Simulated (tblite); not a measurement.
# C$_{4}$H$_{7}$NSSi: saddle-point search

System: C$_{4}$H$_{7}$NSSi, SMILES C=CC[Si@H](S)C#N.
Method: GFN2-xTB saddle search (eigenvector following) and harmonic vibrations, gas phase (tblite 0.8.0).

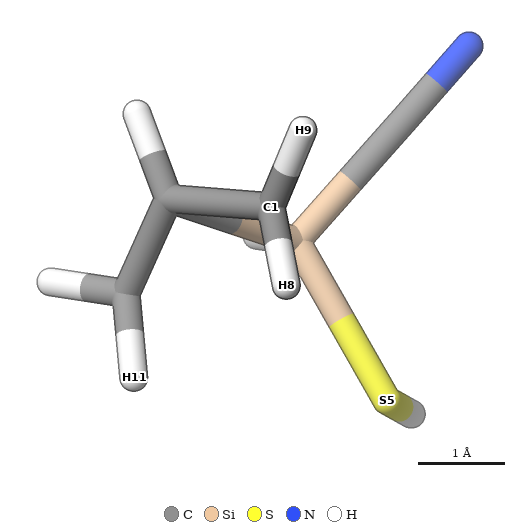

Fig. 1: The input geometry (stick view, seen at a tilt; atoms are numbered from 1 in the order of the input).

Input:
```
{"job": {"xc": "GFN2-xTB", "basis": "xTB", "kind": "saddle"}, "charge": 0, "multiplicity": 1}
C      1.146072     0.803942     0.541918
C      1.281766    -0.540130     0.133738
C      0.889307    -0.943361    -1.146181
Si    -0.745696    -0.119443     0.027533
S     -1.384346     1.446150    -1.301951
C     -1.414180     0.233480     1.763100
N     -1.818359     0.440090     2.815509
H      1.357292     1.573352    -0.186067
H      1.419446     1.061242     1.552642
H      1.420475    -1.297402     0.892844
H      1.067450    -0.274848    -1.973648
H      0.942245    -1.991046    -1.393281
H     -1.576422    -1.325141    -0.227639
H     -2.585048     0.933115    -1.498517
```

The first line tells a small driver script what to run in tblite; the rest is the geometry in Å.

Hardware: 1 CPU thread, shared host.

Command:
```bash
OMP_NUM_THREADS=1 python <driver script> task.json out
```

What the program printed:
```
step      E/eV     max force
  0    -541.59292   0.1741
  1    -541.60154   0.2131
  2    -541.62597   0.4430
  3    -541.63622   0.3724
  4    -541.60878   0.2519
  5    -541.61810   0.2967
  6    -541.63027   0.3446
  7    -541.64318   0.3844
  8    -541.65381   0.4141
  9    -541.66517   0.4398
 10    -541.67891   0.4660
 11    -541.69238   0.4804
 12    -541.70571   0.4915
 13    -541.71938   0.5003
 14    -541.73287   0.5072
 15    -541.74803   0.5132
 16    -541.76304   0.5067
 17    -541.78412   0.5023
 18    -541.81673   0.4920
 19    -541.86808   0.4821
 20    -541.96672   0.4694
 21    -541.98816   0.5488
 22    -542.01171   0.8258
 23    -542.05306   0.6079
 24    -542.06978   1.4400
 25    -542.09803   0.4437
 26    -542.14154   0.4437
 27    -542.21307   0.9442
 28    -542.17073   0.4425
 29    -542.21559   0.5375
 30    -542.26750   0.5214
 31    -542.34732   0.4666
 32    -542.44553   0.4591
 33    -542.54849   0.3551
 34    -542.64388   0.3336
 35    -542.73651   0.3051
 36    -542.81727   0.2751
 37    -542.89380   0.3773
 38    -542.93844   0.6323
 39    -542.90971   0.2858
 40    -542.93303   0.2999
 41    -542.95625   0.2679
 42    -542.98512   0.3466
 43    -543.00989   0.4017
 44    -543.03087   0.4279
 45    -543.04878   0.4626
 46    -543.06956   0.4168
 47    -543.08894   0.5724
 48    -543.10455   0.4677
 49    -543.11223   0.7374
 50    -543.11802   0.4603
 51    -543.12507   0.4233
 52    -543.12893   0.3976
 53    -543.13222   0.2547
 54    -543.13411   0.5941
 55    -543.13316   0.4088
 56    -543.13613   0.1271
 57    -543.13761   0.0483
 58    -543.13866   0.0899
 59    -543.13839   0.0378
 60    -543.13878   0.0387
 61    -543.13912   0.0142
 62    -543.13925   0.0418
 63    -543.13925   0.0070
 64    -543.13929   0.0098
 65    -543.13929   0.0000
lowest wavenumbers (cm-1): -31.5 60.8 80.5 121.4 137.9 150.5
```

Trajectory as extended XYZ (Å, eV, eV/Å), 12 frames, from step=0 to step=65:
```
14
Properties=species:S:1:pos:R:3:forces:R:3 step=0 energy=-541.59292
C     1.1461    0.8039    0.5419   -0.1580  -0.0590  -0.0430
C     1.2818   -0.5401    0.1337   -0.0020  -0.0120   0.0030
C     0.8893   -0.9434   -1.1462    0.1100  -0.0590  -0.0850
Si   -0.7457   -0.1194    0.0275    0.0170   0.1260   0.0930
S    -1.3843    1.4462   -1.3020    0.0080  -0.0030  -0.0080
C    -1.4142    0.2335    1.7631    0.0140   0.0020   0.0200
N    -1.8184    0.4401    2.8155    0.0070   0.0090  -0.0010
H     1.3573    1.5734   -0.1861    0.0130   0.0160   0.0050
H     1.4194    1.0612    1.5526   -0.0110  -0.0100   0.0060
H     1.4205   -1.2974    0.8928    0.0050  -0.0040   0.0170
H     1.0674   -0.2748   -1.9736    0.0060  -0.0040  -0.0030
H     0.9422   -1.9910   -1.3933    0.0000   0.0050  -0.0070
H    -1.5764   -1.3251   -0.2276   -0.0030   0.0070  -0.0130
H    -2.5850    0.9331   -1.4985   -0.0060  -0.0130   0.0150
14
Properties=species:S:1:pos:R:3:forces:R:3 step=5 energy=-541.61810
C     1.1007    0.8094    0.5369   -0.2240  -0.0200  -0.0420
C     1.2680   -0.5461    0.1309    0.0080  -0.0920  -0.0780
C     0.9169   -0.9543   -1.1460    0.2710  -0.0830  -0.0480
Si   -0.7549   -0.0872    0.0433   -0.0050   0.2350   0.1810
S    -1.3928    1.4680   -1.2920   -0.0470  -0.0110  -0.0610
C    -1.3905    0.2128    1.7859   -0.0790   0.0230   0.1290
N    -1.7451    0.4195    2.8555   -0.0280   0.0030   0.0660
H     1.3519    1.5766   -0.1841    0.0120  -0.0340   0.0010
H     1.3912    1.0646    1.5471   -0.0570  -0.0440  -0.0550
H     1.3991   -1.2901    0.9047    0.0010  -0.0350  -0.0250
H     1.0720   -0.2827   -1.9736   -0.0320   0.0000  -0.0210
H     0.9334   -2.0020   -1.3854    0.0490  -0.0620  -0.0500
H    -1.5941   -1.2914   -0.2562    0.1240   0.1080   0.0000
H    -2.5558    0.9029   -1.5672    0.0060   0.0120   0.0050
14
Properties=species:S:1:pos:R:3:forces:R:3 step=11 energy=-541.69238
C     1.0564    0.8104    0.5299   -0.2930  -0.0520  -0.0770
C     1.2619   -0.5597    0.1223    0.0420  -0.1540  -0.1200
C     0.9695   -0.9687   -1.1505    0.4510  -0.1410  -0.0790
Si   -0.7624   -0.0435    0.0645   -0.0610   0.3940   0.2680
S    -1.3914    1.4616   -1.3249   -0.0640   0.0300  -0.0910
C    -1.3919    0.2051    1.8030   -0.1470   0.0630   0.2080
N    -1.7110    0.4124    2.8827   -0.0800  -0.0030   0.1700
H     1.3553    1.5735   -0.1811   -0.0080  -0.0740  -0.0110
H     1.3625    1.0612    1.5401   -0.1040  -0.0810  -0.0970
H     1.3778   -1.2917    0.9092    0.0210  -0.0720  -0.0480
H     1.0769   -0.2859   -1.9749   -0.0520  -0.0130  -0.0310
H     0.9353   -2.0143   -1.3873    0.1360  -0.1090  -0.0960
H    -1.5723   -1.2688   -0.2739    0.2110   0.2050   0.0260
H    -2.5665    0.9084   -1.5592   -0.0530   0.0070  -0.0220
14
Properties=species:S:1:pos:R:3:forces:R:3 step=17 energy=-541.78412
C     1.0358    0.8134    0.5177   -0.2290  -0.1010  -0.0890
C     1.2630   -0.5703    0.1110    0.0770  -0.1660  -0.1160
C     1.0219   -0.9801   -1.1585    0.4330  -0.1610  -0.0810
Si   -0.7634    0.0062    0.0918   -0.1160   0.4240   0.2430
S    -1.3838    1.4419   -1.3687   -0.1300   0.0670  -0.0880
C    -1.4052    0.1947    1.8266   -0.1860   0.1410   0.2240
N    -1.7387    0.3946    2.9027   -0.0970  -0.0260   0.2250
H     1.3687    1.5709   -0.1872   -0.0520  -0.1060  -0.0310
H     1.3592    1.0626    1.5250   -0.1430  -0.1080  -0.0970
H     1.3524   -1.2920    0.9101    0.0620  -0.1020  -0.0630
H     1.0886   -0.2895   -1.9806   -0.0390  -0.0370  -0.0260
H     0.9128   -2.0213   -1.3908    0.2740  -0.1200  -0.1240
H    -1.5290   -1.2423   -0.2816    0.2220   0.2610   0.0790
H    -2.5823    0.9111   -1.5174   -0.0760   0.0360  -0.0570
14
Properties=species:S:1:pos:R:3:forces:R:3 step=23 energy=-542.05306
C     0.9629    0.8073    0.4801   -0.0680  -0.1580  -0.0800
C     1.2360   -0.6038    0.1142    0.1220  -0.1150  -0.0820
C     1.1403   -1.0205   -1.1514    0.2600  -0.1130  -0.0470
Si   -0.8410    0.1785    0.1169   -0.2140   0.3000   0.1990
S    -1.3994    1.3848   -1.5709   -0.2510   0.1260   0.1240
C    -1.3897    0.2055    1.9026   -0.2950   0.2680   0.4590
N    -1.5830    0.2315    3.0334   -0.0280  -0.0480  -0.2050
H     1.3801    1.5355   -0.2134   -0.1220  -0.1170  -0.0480
H     1.2453    1.0712    1.4978   -0.0890  -0.1160  -0.0980
H     1.2372   -1.3019    0.9393    0.1450  -0.0970  -0.0870
H     1.1668   -0.3103   -1.9611    0.0010  -0.0900  -0.0300
H     0.9962   -2.0541   -1.3999    0.4110  -0.1290  -0.0980
H    -1.4887   -1.1176   -0.2641    0.1330   0.2210   0.1070
H    -2.6630    0.9940   -1.5235   -0.0080   0.0680  -0.1140
14
Properties=species:S:1:pos:R:3:forces:R:3 step=29 energy=-542.21559
C     0.9187    0.7919    0.4559   -0.0520  -0.1510  -0.0640
C     1.2328   -0.6222    0.1170    0.1200  -0.0980  -0.0510
C     1.1972   -1.0547   -1.1385    0.1930  -0.1050  -0.0590
Si   -0.9091    0.2735    0.1336   -0.1680   0.2200   0.1280
S    -1.4286    1.4096   -1.6161   -0.1870   0.2200   0.1710
C    -1.3977    0.2351    1.9389   -0.2300   0.1950   0.4450
N    -1.4679    0.1174    3.0787   -0.1030   0.0470  -0.2380
H     1.3482    1.5126   -0.2380   -0.1200  -0.1090  -0.0630
H     1.1843    1.0731    1.4735   -0.0450  -0.1100  -0.0790
H     1.2050   -1.3053    0.9538    0.1820  -0.1020  -0.0630
H     1.2040   -0.3511   -1.9550    0.0100  -0.0880  -0.0350
H     1.0996   -2.0949   -1.3827    0.4080  -0.1130  -0.0760
H    -1.4855   -1.0436   -0.2470    0.0760   0.1700   0.0950
H    -2.7010    1.0585   -1.5740   -0.0840   0.0240  -0.1110
14
Properties=species:S:1:pos:R:3:forces:R:3 step=35 energy=-542.73651
C     0.8303    0.6893    0.3647    0.0270  -0.1040  -0.0220
C     1.3111   -0.6961    0.0899    0.0170  -0.0500   0.1060
C     1.3938   -1.1764   -1.1366    0.0830  -0.1530  -0.2000
Si   -1.0438    0.3816    0.1925   -0.0230   0.0440  -0.0010
S    -1.5727    1.6447   -1.4698   -0.1410   0.1800   0.2020
C    -1.5229    0.3334    2.0031   -0.0690   0.0580   0.0130
N    -1.5707    0.0719    3.1180   -0.1530   0.1520   0.0180
H     1.1920    1.4014   -0.3789   -0.0290  -0.0980   0.0020
H     1.1238    1.0418    1.3535   -0.0100  -0.0720  -0.0560
H     1.4025   -1.3378    0.9590    0.1100   0.0430  -0.1170
H     1.2548   -0.5223   -1.9884    0.0510  -0.1760   0.0730
H     1.5701   -2.2218   -1.3407    0.1870   0.1720  -0.0060
H    -1.5117   -0.9487   -0.2099   -0.0050   0.0470  -0.0340
H    -2.8566    1.3389   -1.5564   -0.0450  -0.0420   0.0210
14
Properties=species:S:1:pos:R:3:forces:R:3 step=41 energy=-542.95625
C     0.8271    0.6162    0.3329    0.0020  -0.0510  -0.0140
C     1.3791   -0.7422    0.0582    0.0260  -0.0380   0.0050
C     1.4891   -1.2275   -1.1648    0.0610  -0.0530  -0.0450
Si   -1.0572    0.3700    0.2015   -0.0170   0.0130   0.0000
S    -1.6804    1.7785   -1.3019   -0.0750   0.0990   0.1440
C    -1.6246    0.4006    1.9851   -0.0600  -0.0060   0.2000
N    -1.8050    0.2492    3.1079   -0.0760   0.1480  -0.2100
H     1.1662    1.3346   -0.4144   -0.0100  -0.0400  -0.0130
H     1.1276    0.9803    1.3148    0.0000  -0.0410  -0.0210
H     1.5695   -1.3582    0.9268    0.0610   0.0030  -0.0450
H     1.2669   -0.6109   -2.0227    0.0380  -0.0700   0.0030
H     1.7918   -2.2411   -1.3609    0.1080   0.0390  -0.0060
H    -1.5078   -0.9477   -0.2446   -0.0240   0.0290  -0.0390
H    -2.9422    1.3981   -1.4180   -0.0340  -0.0330   0.0420
14
Properties=species:S:1:pos:R:3:forces:R:3 step=47 energy=-543.08894
C     0.8234    0.5034    0.3344   -0.0010  -0.0230  -0.0180
C     1.4282   -0.8164   -0.0152    0.0170  -0.0330  -0.0730
C     1.6357   -1.2165   -1.2577    0.0210   0.0000   0.0590
Si   -1.0715    0.3152    0.2524   -0.0220  -0.0040   0.0500
S    -1.7562    1.7559   -1.1929   -0.0420   0.0330   0.0450
C    -1.7502    0.5787    1.9782   -0.1280  -0.0200   0.5050
N    -2.0928    0.6421    3.0738    0.1110   0.0530  -0.5590
H     1.1377    1.2644   -0.3819   -0.0070  -0.0190  -0.0020
H     1.1430    0.8225    1.3264   -0.0020  -0.0170  -0.0150
H     1.6318   -1.4748    0.8187    0.0170  -0.0020  -0.0190
H     1.4198   -0.5725   -2.0954    0.0210  -0.0160  -0.0010
H     2.0299   -2.1907   -1.4897    0.0360   0.0270   0.0100
H    -1.5485   -1.0062   -0.1473   -0.0170   0.0190  -0.0100
H    -3.0301    1.3949   -1.2039   -0.0040   0.0010   0.0270
14
Properties=species:S:1:pos:R:3:forces:R:3 step=53 energy=-543.13222
C     0.7934    0.3769    0.3460    0.0230  -0.0070   0.0010
C     1.4207   -0.9019   -0.1060    0.0300  -0.0430  -0.0990
C     1.8100   -1.1411   -1.3476   -0.0360   0.0600   0.1030
Si   -1.1081    0.2360    0.3234   -0.0400   0.0000   0.0300
S    -1.8168    1.5904   -1.1994   -0.0280  -0.0340   0.0320
C    -1.8131    0.7868    1.9707   -0.0530  -0.0070   0.1740
N    -2.2449    1.0907    2.9891    0.0870  -0.0260  -0.2380
H     1.0932    1.1914   -0.3169   -0.0040  -0.0220   0.0150
H     1.1364    0.6193    1.3538   -0.0070  -0.0040  -0.0370
H     1.5206   -1.6655    0.6582   -0.0120   0.0550  -0.0770
H     1.7122   -0.3987   -2.1267    0.0120  -0.0520   0.0810
H     2.2489   -2.0811   -1.6363   -0.0120   0.0220   0.0080
H    -1.6416   -1.1029    0.0770    0.0130   0.0450   0.0070
H    -3.1110    1.3995   -0.9853    0.0270   0.0130  -0.0010
14
Properties=species:S:1:pos:R:3:forces:R:3 step=59 energy=-543.13839
C     0.7782    0.3621    0.3200   -0.0010  -0.0020   0.0000
C     1.4051   -0.9176   -0.1242    0.0010  -0.0070  -0.0070
C     1.8709   -1.1333   -1.3406    0.0000   0.0080   0.0060
Si   -1.1223    0.2149    0.3238   -0.0030  -0.0020   0.0030
S    -1.8645    1.5614   -1.1878   -0.0100  -0.0040   0.0010
C    -1.8093    0.7928    1.9654   -0.0130   0.0100   0.0290
N    -2.2431    1.1559    2.9615    0.0160  -0.0090  -0.0330
H     1.0715    1.1701   -0.3523    0.0000   0.0010  -0.0020
H     1.1306    0.6144    1.3213    0.0000   0.0000   0.0010
H     1.4393   -1.7006    0.6226   -0.0030   0.0050  -0.0100
H     1.8408   -0.3696   -2.1011    0.0050  -0.0050   0.0100
H     2.3067   -2.0751   -1.6258    0.0020   0.0000  -0.0010
H    -1.6562   -1.1248    0.0966    0.0000   0.0020   0.0020
H    -3.1478    1.4494   -0.8794    0.0070   0.0030   0.0000
14
Properties=species:S:1:pos:R:3:forces:R:3 step=65 energy=-543.13929
C     0.7564    0.3654    0.2713    0.0000   0.0000   0.0000
C     1.3885   -0.9247   -0.1323    0.0000   0.0000   0.0000
C     1.9335   -1.1480   -1.3136    0.0000   0.0000   0.0000
Si   -1.1435    0.2159    0.3060    0.0000   0.0000   0.0000
S    -1.9235    1.5874   -1.1639    0.0000   0.0000   0.0000
C    -1.7955    0.7720    1.9691    0.0000   0.0000   0.0000
N    -2.2059    1.1267    2.9777    0.0000   0.0000   0.0000
H     1.0436    1.1517   -0.4290    0.0000   0.0000   0.0000
H     1.1168    0.6517    1.2613    0.0000   0.0000   0.0000
H     1.3623   -1.7069    0.6154    0.0000   0.0000   0.0000
H     1.9675   -0.3844   -2.0736    0.0000   0.0000   0.0000
H     2.3736   -2.0963   -1.5690    0.0000   0.0000   0.0000
H    -1.6824   -1.1204    0.0710    0.0000   0.0000   0.0000
H    -3.1914    1.5097   -0.7902    0.0000   0.0000   0.0000
```

Key numbers:

```json
{"quantity": "outcome", "value": "converged"}
{"quantity": "total energy", "value": "−543.1393 eV"}
{"quantity": "point group", "value": "C1"}
{"quantity": "wall time", "value": "17 s"}
{"quantity": "peak memory", "value": "0.2 GiB"}
```

Hardware: one thread of Arm Neoverse N1. The machine was shared with other jobs.
